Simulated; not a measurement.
# A look at 50SiO₂–29CaO–21ZnO (mol %) glass

A 50SiO₂–29CaO–21ZnO (mol %) glass at 3.01 g/cm³. 140 atoms were melted at 4000 K with the pair potential of Pedone and co-workers (2006) and cooled to 300 K at 25 K/ps, and the energy was minimised. The frame is the periodic cell; solids at its faces reach over the edge.

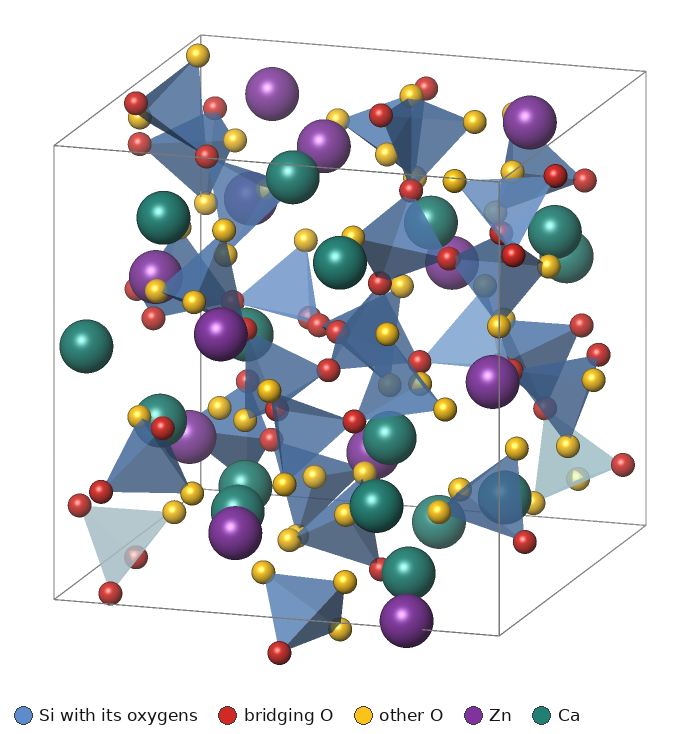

Each solid has a Si atom inside and that atom's oxygens at its corners. 29 of the 84 oxygens (red) bridge: they belong to two or more such atoms. The other 55 (yellow) don't. Neighbouring polyhedra share one corner each, never an edge.

Values given without a source come from calculations.

Cost of the run (SCF and DOS, PBEsol, Ca4Zn3Si7O21, 140 atoms, k-mesh 1×1×1, cutoff 420 eV): 77 s of wall time on 4 threads of Arm Neoverse V1, shared host.
